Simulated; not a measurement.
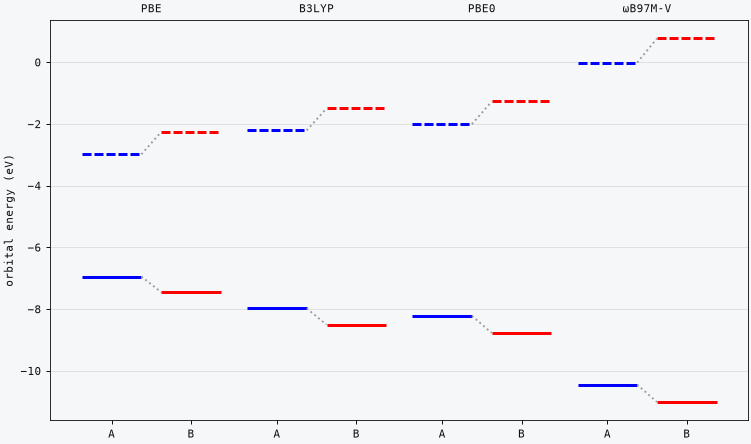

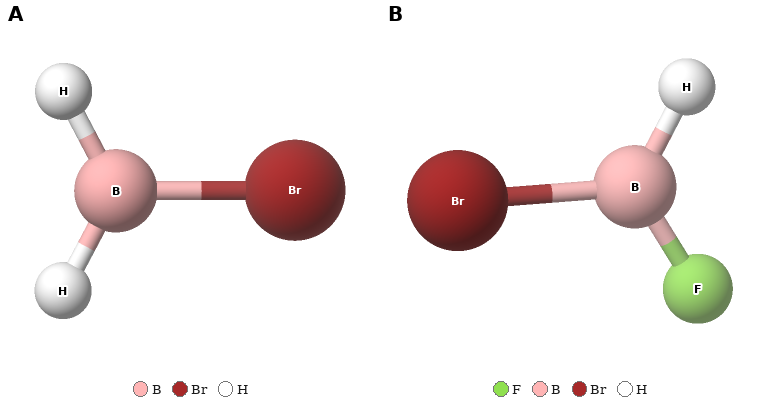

One change: A, BH₂Br (SMILES BBr), becomes B, BHBrF (SMILES FBBr). H on B is replaced by F. HOMO (solid) and LUMO (dashed) computed in def2-TZVPP at PBE0-D4/def2-TZVP geometries, both minima by their frequencies, gas phase. Empty levels above zero depend strongly on the basis.

**What does the change do to HOMO and LUMO?**

PBE: the HOMO falls by 0.51 eV, the LUMO rises by 0.73 eV, and the separation goes from 3.96 to 5.20 eV. B3LYP: the HOMO falls by 0.53 eV, the LUMO rises by 0.71 eV, and the separation goes from 5.77 to 7.00 eV. PBE0: the HOMO falls by 0.56 eV, the LUMO rises by 0.74 eV, and the separation goes from 6.21 to 7.50 eV. ωB97M-V: the HOMO falls by 0.57 eV, the LUMO rises by 0.78 eV, and the separation goes from 10.44 to 11.79 eV.

**Do the functionals agree on the effect?**

They agree on the direction for both levels; the HOMO shift lies between −0.57 and −0.51 eV and the LUMO shift between 0.71 and 0.78 eV, while the separations themselves differ by up to 6.6 eV between functionals.
